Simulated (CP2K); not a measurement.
**NEXAFS of acetamide from linear-response TDDFT**

Wanted: line positions and strengths at the C K and O K edges of acetamide.

Program: CP2K 2026.2. Level of theory: linear-response TDDFT with core-valence separation, all-electron GAPW. Results are calculated unless marked as measured.

### Step 1. Starting point

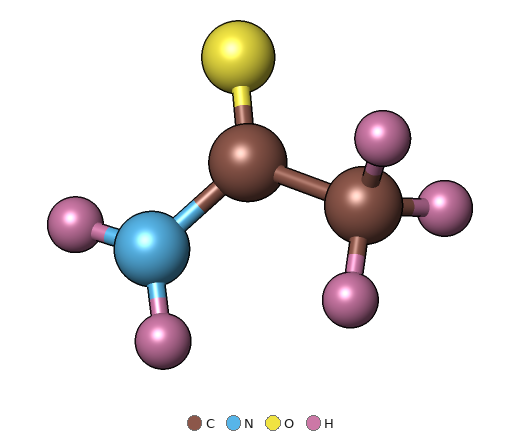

Start, viewed tilted; carbon brown, nitrogen blue, oxygen yellow, hydrogen pink.

Bond lengths: C1–C2 1.502 Å, C2–N3 1.362 Å, C2–O4 1.225 Å, C1–H5 1.093 Å, C1–H6 1.094 Å, C1–H7 1.093 Å, N3–H8 1.012 Å, N3–H9 1.010 Å. Angles: C1–C2–N3 115.5°, C1–C2–O4 123.2°, N3–C2–O4 121.2°, C2–C1–H5 109.1°, C2–C1–H6 111.6°, C2–C1–H7 109.1°, H5–C1–H6 108.7°, H5–C1–H7 109.8°, H6–C1–H7 108.5°, C2–N3–H8 116.9°, C2–N3–H9 122.7°, H8–N3–H9 118.3°.

### Step 2. Relaxing the start structure

The start structure is a rough guess, built from the bonding pattern.

The input, run.inp:

```
&GLOBAL
  PROJECT mol
  RUN_TYPE GEO_OPT
  PRINT_LEVEL LOW
  PREFERRED_DIAG_LIBRARY SCALAPACK
&END GLOBAL
&MOTION
  &GEO_OPT
    OPTIMIZER BFGS
    MAX_ITER 60
    MAX_FORCE 6.0E-4
    MAX_DR 6.0E-3
    RMS_DR 3.0E-3
  &END GEO_OPT
&END MOTION
&FORCE_EVAL
  &DFT
    BASIS_SET_FILE_NAME BASIS_MOLOPT_UZH
    POTENTIAL_FILE_NAME POTENTIAL_UZH
    CHARGE 0
    &MGRID
      CUTOFF 320
      REL_CUTOFF 40
    &END MGRID
    &SCF
      EPS_SCF 1.0E-6
      MAX_SCF 60
    &END SCF
    &XC
      &XC_FUNCTIONAL PBE
      &END XC_FUNCTIONAL
    &END XC
  &END DFT
  &SUBSYS
    &CELL
      ABC 11 11 11
      PERIODIC XYZ
    &END CELL
    &TOPOLOGY
      &CENTER_COORDINATES
      &END CENTER_COORDINATES
    &END TOPOLOGY
    &COORD
      C    -1.066400   -0.179200   -0.238500
      C     0.167100    0.067600    0.582200
      N     1.311300    0.275300   -0.126300
      O     0.165800    0.087300    1.807100
      H    -1.436200   -1.187400   -0.034300
      H    -0.861600   -0.090200   -1.309100
      H    -1.828400    0.557000    0.031100
      H     2.166700    0.378900    0.404500
      H     1.381700    0.090700   -1.116700
    &END COORD
    &KIND C
      BASIS_SET TZV2P-MOLOPT-PBE-GTH-q4
      POTENTIAL GTH-PBE-q4
    &END KIND
    &KIND N
      BASIS_SET TZV2P-MOLOPT-PBE-GTH-q5
      POTENTIAL GTH-PBE-q5
    &END KIND
    &KIND O
      BASIS_SET TZV2P-MOLOPT-PBE-GTH-q6
      POTENTIAL GTH-PBE-q6
    &END KIND
    &KIND H
      BASIS_SET TZV2P-MOLOPT-PBE-GTH-q1
      POTENTIAL GTH-PBE-q1
    &END KIND
  &END SUBSYS
&END FORCE_EVAL
```

Run with:

```bash
$ OMP_NUM_THREADS=2 cp2k.psmp -i run.inp -o run.out
```

Numbers of over 12 decimals in the logs are rounded to 6 here.

What it wrote:

```text
 [... set-up and first SCF ...]
    15 DIIS/Diag.  0.75E-06    1.1     0.00000058       -40.3440116682 -3.09E-12
  *** SCF run converged in    15 steps ***
  Electronic density on regular grids:        -23.9999999563        0.0000000437
  Core density on regular grids:               23.9999999987       -0.0000000013
  Total charge density on r-space grids:        0.0000000423
  Total charge density g-space grids:           0.0000000423
  Overlap energy of the core charge distribution:               1.45244e-06
[...]
Total charge density on r-space grids:        0.0000000894
  Total charge density g-space grids:           0.0000000894
  Overlap energy of the core charge distribution:               1.27527e-06
  Self energy of the core charge distribution:               -100.084128
  Core Hamiltonian energy:                                     30.070448
  Hartree energy:                                              40.986990
  Exchange-correlation energy:                                -11.318668
  Total energy:                                               -40.345356
 ENERGY| Total FORCE_EVAL ( QS ) energy [hartree]            -40.345356
```

It took 4.2 min on 2 threads of Arm Neoverse N1, shared host; peak memory 0.72 GiB.

The optimisation converged. Bond lengths (Å): C1–C2 1.519, C2–N3 1.372, C2–O4 1.233, C–H 1.097, N–H 1.012 to 1.014.

### Step 3. C K edge, PBEh(45%), aug-cc-pVDZ

One atom of each bonding pattern is excited: C1 (bonded to C and 3 H) and C2 (bonded to C, N and O).

The input, run.inp:

```
&GLOBAL
  PROJECT mol
  RUN_TYPE ENERGY
  PRINT_LEVEL LOW
  PREFERRED_DIAG_LIBRARY SCALAPACK
&END GLOBAL
&FORCE_EVAL
  &DFT
    BASIS_SET_FILE_NAME EMSL_BASIS_SETS
    POTENTIAL_FILE_NAME POTENTIAL
    AUTO_BASIS RI_XAS MEDIUM
    CHARGE 0
    &MGRID
      CUTOFF 300
      REL_CUTOFF 50
      NGRIDS 5
    &END MGRID
    &QS
      METHOD GAPW
    &END QS
    &POISSON
      PERIODIC NONE
      PSOLVER WAVELET
    &END POISSON
    &SCF
      SCF_GUESS ATOMIC
      EPS_SCF 1.0E-07
      MAX_SCF 60
    &END SCF
    &XC
      &XC_FUNCTIONAL
        &HYB_GGA_XC_PBEH
          _BETA 0.45
        &END HYB_GGA_XC_PBEH
      &END XC_FUNCTIONAL
      &HF
        FRACTION 0.45
        &MEMORY
          MAX_MEMORY 3000
        &END MEMORY
      &END HF
    &END XC
    &XAS_TDP
      &DONOR_STATES
        DEFINE_EXCITED BY_INDEX
        ATOM_LIST 1 2
        STATE_TYPES 1s 1s
        N_SEARCH 4
        LOCALIZE
      &END DONOR_STATES
      TAMM_DANCOFF T
      N_EXCITED 30
      GRID C 150 200
      &KERNEL
        RI_REGION 3
        &XC_FUNCTIONAL
          &HYB_GGA_XC_PBEH
            _BETA 0.45
          &END HYB_GGA_XC_PBEH
        &END XC_FUNCTIONAL
        &EXACT_EXCHANGE
          FRACTION 0.45
        &END EXACT_EXCHANGE
      &END KERNEL
    &END XAS_TDP
    &LOCALIZE
    &END LOCALIZE
  &END DFT
  &SUBSYS
    &CELL
      ABC 13 13 13
      PERIODIC NONE
    &END CELL
    &TOPOLOGY
      &CENTER_COORDINATES
      &END CENTER_COORDINATES
    &END TOPOLOGY
    &COORD
      C    -1.064768   -0.188782   -0.260850
      C     0.173567    0.048029    0.587154
      N     1.340647    0.246512   -0.106664
      O     0.143050    0.062743    1.820108
      H    -1.456831   -1.189337   -0.038045
      H    -0.886039   -0.106908   -1.340193
      H    -1.832994    0.537066    0.032654
      H     2.195379    0.380408    0.422594
      H     1.387989    0.210270   -1.116757
    &END COORD
    &KIND C
      BASIS_SET aug-cc-pVDZ
      POTENTIAL ALL
    &END KIND
    &KIND N
      BASIS_SET aug-cc-pVDZ
      POTENTIAL ALL
    &END KIND
    &KIND O
      BASIS_SET aug-cc-pVDZ
      POTENTIAL ALL
    &END KIND
    &KIND H
      BASIS_SET aug-cc-pVDZ
      POTENTIAL ALL
    &END KIND
  &END SUBSYS
&END FORCE_EVAL
```

What it wrote:

```text
[banner, memory and clock lines left out]
 [... set-up lines ...]
 [... banner ...]
 TOTAL NUMBERS AND MAXIMUM NUMBERS
  Total number of            - Atomic kinds:                                   4
                             - Atoms:                                          9
                             - Shell sets:                                    57
                             - Shells:                                        61
                             - Primitive Cartesian functions:                103
                             - Cartesian basis functions:                    145
                             - Spherical basis functions:                    137
  Maximum angular momentum of the orbital basis functions:                     2
 SCF PARAMETERS         Density guess:                                    ATOMIC
                        max_scf:                                              60
                        max_scf_history:                                       0
                        max_diis:                                              4
                        eps_scf:                                        1.00E-07
                        eps_scf_history:                                0.00E+00
                        eps_diis:                                       1.00E-01
                        eps_eigval:                                     1.00E-05
                        level_shift [a.u.]:                             0.000000
                        Mixing method:                           DIRECT_P_MIXING
                        No outer SCF
 Extrapolation method: initial_guess
 Number of electrons:                                                         32
 Number of occupied orbitals:                                                 16
 Number of molecular orbitals:                                                16
 Number of orbital functions:                                                137
 Number of independent orbital functions:                                    137
 SCF WAVEFUNCTION OPTIMIZATION
  Step     Update method      Time    Convergence         Total energy    Change
     1 P_Mix/Diag. 0.40E+00   13.1     0.38944469      -209.8880880051 -2.10E+02
     2 P_Mix/Diag. 0.40E+00    3.9     0.25137212      -209.4027339886  4.85E-01
     3 P_Mix/Diag. 0.40E+00    3.9     0.16302526      -209.1969530582  2.06E-01
     4 P_Mix/Diag. 0.40E+00    3.9     0.10566884      -209.1073771429  8.96E-02
     5 P_Mix/Diag. 0.40E+00    3.9     0.06814026      -209.0663001642  4.11E-02
     6 DIIS/Diag.  0.48E-02    3.9     0.04903831      -209.0463609597  1.99E-02
     7 DIIS/Diag.  0.16E-02    3.8     0.00029842      -209.0234823320  2.29E-02
     8 DIIS/Diag.  0.16E-02    3.9     0.00175862      -209.0234813385  9.93E-07
     9 DIIS/Diag.  0.18E-02    3.8     0.00113370      -209.0234859181 -4.58E-06
    10 DIIS/Diag.  0.84E-04    3.8     0.00008775      -209.0234874120 -1.49E-06
    11 DIIS/Diag.  0.22E-04    3.8     0.00001098      -209.0234874250 -1.30E-08
    12 DIIS/Diag.  0.99E-05    3.8     0.00000464      -209.0234874253 -3.69E-10
    13 DIIS/Diag.  0.59E-05    3.7     0.00000281      -209.0234874254 -7.51E-11
    14 DIIS/Diag.  0.23E-05    3.7     0.00000094      -209.0234874254 -1.24E-11
    15 DIIS/Diag.  0.13E-05    3.8     0.00000039      -209.0234874254 -1.53E-12
    16 DIIS/Diag.  0.12E-06    3.8     0.00000006      -209.0234874254 -1.17E-12
  *** SCF run converged in    16 steps ***
  Electronic density on regular grids:        -24.5225406919        7.4774593081
  Core density on regular grids:               32.0000000000       -0.0000000000
  Hard and soft densities (Lebedev):         -151.8782446997     -144.4007850921
  Total Rho_soft + Rho1_hard - Rho1_soft      -32.0000002995
  Total charge density (r-space):              -0.0000002995
  Total Rho_soft + Rho0_soft (g-space):        -0.0000003561
  Overlap energy of the core charge distribution:               3.8558e-06
  Self energy of the core charge distribution:               -185.987560
  Core Hamiltonian energy:                                    -26.065686
  Hartree energy:                                              64.047114
  Exchange-correlation energy:                                 -6.874165
  Hartree-Fock Exchange energy:                               -12.129101
  GAPW| Exc from hard and soft atomic rho1:                    -8.974236
  GAPW| local Eh = 1 center integrals:                        -33.039857
  Total energy:                                              -209.023487
  !===========================================================================!
  !                              XAS TDP                                      !
  !    Starting TDDFPT driven X-rays absorption spectroscopy calculations     !
  !===========================================================================!
  # Create and initialize the XAS_TDP environment
 LOCALIZE| The spread relative to a set of orbitals is computed
 LOCALIZE| Orbitals to be localized: Those with index between          1 and        4
 LOCALIZE| Spread defined by the Berry phase operator
 LOCALIZE| Optimal unitary transformation generated by Jacobi algorithm
  XAS_TDP| Reference calculation: Restricted Closed-Shell Kohn-Sham
  XAS_TDP| Tamm-Dancoff Approximation (TDA): On
  XAS_TDP| Transition Dipole Representation: VELOCITY
  XAS_TDP| EPS_PGF_XAS: 1.0E-05 (= EPS_PGF_ORB)
  XAS_TDP| EPS_FILTER: 1.0E-10
  XAS_TDP| Radial Grid(s) Info: Kind,  na,  nr
                                   C, 150, 200
  XAS_TDP| RI Region's Radius:  3.00 Ang
  XAS_TDP| XC Kernel Functional(s) used for the kernel:
 [... set-up lines ...]
  XAS_TDP| Exact Exchange Kernel: Yes
  EXACT_EXCHANGE| Scale: 0.450
  EXACT_EXCHANGE| Potential : Coulomb
  EXACT_EXCHANGE| EPS_SCREENING: 1.0E-08
  XAS_TDP| Overlap matrix occupation:  1.00
  # Localizing core orbitals for better identification
    Spread Functional     sum_in -w_i ln(|z_in|^2)    sum_in w_i(1-|z_in|^2)
                          sum_in w_i(1-|z_in|^2)/n
    Initial Spread (Berry) :                 0.3212524591        0.3209553907
                                             0.0802388477
    Localization by iterative Jacobi rotation
    Localization  for spin   1 converged in      1 iterations
    Spread Functional     sum_in -w_i ln(|z_in|^2)    sum_in w_i(1-|z_in|^2)
                          sum_in w_i(1-|z_in|^2)/n
    Total Spread (Berry) :                   0.3212106607        0.3209136820
                                             0.0802284205
  # Diagonalize localized MOs wrt the KS matrix in the subspace of each excited
    atom for better donor state identification.
  # Assign the relevant subset of the    4  lowest energy MOs to excited atoms
                    Associated    Associated        Distance to   MO spread (Ang^2)
  Spin  MO index    atom index     atom kind    MO center (Ang)   -w_i ln(|z_ij|^2)
     1         3             2             C          8.220E-05           2.755E-02
     1         4             1             C          4.779E-06           2.757E-02
  # Integrating the xc kernel on the atomic grids ...
      Excited atom, natoms in RI_REGION:
                 1                    8
                 2                    9
  # Computing the RI 3-center Coulomb integrals ...
  # Computing the RI 3-center Exchange integrals for batch    1(/   1) of 2 atoms of kind: C
  # Start of calculations for donor state of type 1s for atom   1 of kind C
    The following localized MO(s) have been associated with the donor state(s)
    based on the overlap with the components of a minimal STO basis:
                                             Spin   MO index     overlap(sum)
                                                1          4          0.99204
    The next best overlap for spin 1 is 0.00000 for MO with index    1
    Mulliken population analysis retricted to the associated MO(s) yields:
                                                  Spin  MO index     charge
                                                     1         4      0.992
    Calculations done:
    First singlet XAS excitation energy (eV):                283.816102
  # Start of calculations for donor state of type 1s for atom   2 of kind C
    The following localized MO(s) have been associated with the donor state(s)
    based on the overlap with the components of a minimal STO basis:
                                             Spin   MO index     overlap(sum)
                                                1          3          0.99662
    The next best overlap for spin 1 is 0.00000 for MO with index    1
    Mulliken population analysis retricted to the associated MO(s) yields:
                                                  Spin  MO index     charge
                                                     1         3      0.997
    Calculations done:
    First singlet XAS excitation energy (eV):                283.336124
  !===========================================================================!
  !     End of TDDFPT driven X-rays absorption spectroscopy calculations      !
  !===========================================================================!
 ENERGY| Total FORCE_EVAL ( QS ) energy [hartree]           -209.023487
```

Elapsed: 87 s, on 2 threads; peak memory 1.5 GiB.

137 basis functions. The leading line of an atom is its first one with 35 % of the strongest within 2.5 eV of its lowest line over the strength cut. The first lines with a strength over 0.0015, states within 0.01 eV together:

```
                     atom  energy (eV)  states  strength, one atom
 C1 (bonded to C and 3 H)       283.82       2              0.0099
                                284.64       1              0.0195
                                285.15       1              0.0055
                                285.26       1              0.0161
                                285.63       1              0.0061
                                286.23       1              0.0044
                                286.50       1              0.0046
C2 (bonded to C, N and O)       283.34       1              0.0757
                                287.99       1              0.0023
                                288.69       1              0.0084
                                289.04       1              0.0042
                                290.12       1              0.0050
                                290.18       1              0.0029
                                290.59       1              0.0028
```

On this uncorrected scale the thresholds (GW2X ionisation energy less its shift, from the run below) lie at C1 286.2 and C2 289.0 eV; lines above them are discretised continuum.

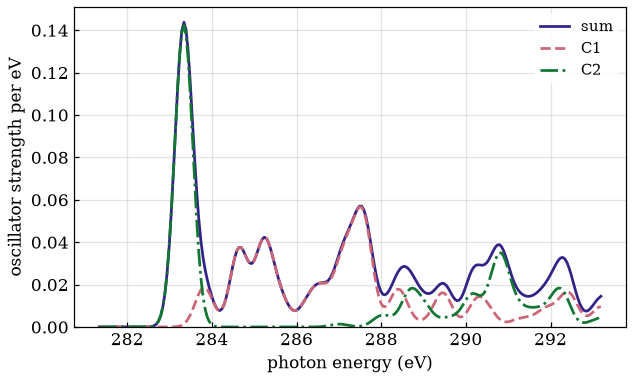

The C K spectrum of all atoms, Gaussian full width 0.5 eV.

### Step 4. GW2X correction, C K edge

Changed: GW2X switched on. The orbitals of the earlier run with this functional and basis are copied in, so most of the SCF is skipped.

Edit run.inp of step 3 so:

```diff
@@ -25,3 +25,3 @@
     &SCF
-      SCF_GUESS ATOMIC
+      SCF_GUESS RESTART
       EPS_SCF 1.0E-07
@@ -64,2 +64,4 @@
       &END KERNEL
+      &GW2X
+      &END GW2X
     &END XAS_TDP
```

What it wrote:

```text
 [... SCF ...]
 Total energy:                                              -209.023487
 [...]
  # Start of calculations for donor state of type 1s for atom   1 of kind C
    The following localized MO(s) have been associated with the donor state(s)
    based on the overlap with the components of a minimal STO basis:
                                             Spin   MO index     overlap(sum)
                                                1          4          0.99204
    The next best overlap for spin 1 is 0.00000 for MO with index    1
    Mulliken population analysis retricted to the associated MO(s) yields:
                                                  Spin  MO index     charge
                                                     1         4      0.992
    - GW2X correction for donor MO with spin  1 and MO index    4:
                             iteration                convergence (eV)
                                     1                       11.316174
                                     2                        1.282481
                                     3                        0.008100
      Final GW2X shift for this donor MO (eV):   6.485532
    Calculations done:
    First singlet XAS excitation energy (eV):                290.301634
    Ionization potentials for XPS (GW2X):                    292.655457
  # Start of calculations for donor state of type 1s for atom   2 of kind C
    The following localized MO(s) have been associated with the donor state(s)
    based on the overlap with the components of a minimal STO basis:
                                             Spin   MO index     overlap(sum)
                                                1          3          0.99662
    The next best overlap for spin 1 is 0.00000 for MO with index    1
    Mulliken population analysis retricted to the associated MO(s) yields:
                                                  Spin  MO index     charge
                                                     1         3      0.997
    - GW2X correction for donor MO with spin  1 and MO index    3:
                             iteration                convergence (eV)
                                     1                       11.203464
                                     2                        1.197234
                                     3                        0.006756
      Final GW2X shift for this donor MO (eV):   6.684786
    Calculations done:
    First singlet XAS excitation energy (eV):                290.020910
    Ionization potentials for XPS (GW2X):                    295.717725
  !===========================================================================!
  !     End of TDDFPT driven X-rays absorption spectroscopy calculations      !
  !===========================================================================!
 ENERGY| Total FORCE_EVAL ( QS ) energy [hartree]           -207.999542
```

Wall time 32 s (2 threads); peak memory 1.4 GiB.

The closing ENERGY line (-208.000 Ha) differs from the SCF total energy (-209.023 Ha); it is printed after the GW2X step and isn't used here.

Against PBEh(45%) in aug-cc-pVDZ, the leading lines move by +6.48 eV (C1, to 290.30) and +6.68 eV (C2, to 290.02).

| atom | GW2X shift (eV) | core ionisation energy (eV) | leading line (eV) | term value (eV) |
| --- | --- | --- | --- | --- |
| C1 | 6.49 | 292.66 | 290.30 | 2.36 |
| C2 | 6.68 | 295.72 | 290.02 | 5.70 |

(Part 1 of 2 ends here.)

[Banner, clock and machine lines of the logs are left out without a mark of their own.]

[Logs are printed without paths, hosts, clocks, repeated set-up lines and the standing remarks that a program may print on its own settings, such as how far it seeks lower states.]

[Hosts, paths, dates, database ids (printed as entryN), source tags and the programs' standing remarks are cut or masked in the printed files.]
